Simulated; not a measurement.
# How electrons decay in Zn₂CdS₃

Zn₂CdS₃ in the trigonal space group R3m, with a = 3.907 Å and c = 29.129 Å. The states were computed for this cell by r²SCAN. Shown are waves along the normal of the (101) plane, without any component across it: on the right those that travel, on the left how fast the others decay. Energies count from the highest filled level.

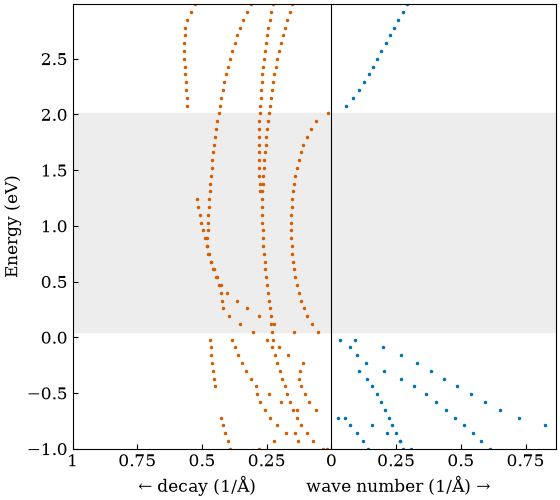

In the shaded range no wave travels along this direction; there every state dies off. The slowest one falls off by a factor e over 6.4 Å where it decays the fastest, 0.9 eV above the lower edge of that range. The chance to tunnel goes with the square of the amplitude: a layer 1.0 nm thick passes of the order of exp(−2 × 0.16 × 10) = 0.04 of the waves at that energy. The run says nothing on whether this crystal structure is the stable one.

Cost of the run (SCF and transmission, r2SCAN, Zn2CdS3, 6 atoms, k-mesh 8×8×8, cutoff 500 eV): 2.2 min of wall time on 2 threads of Intel Xeon Platinum 8259CL at 2.50GHz (Skylake/Cascade Lake), shared host.
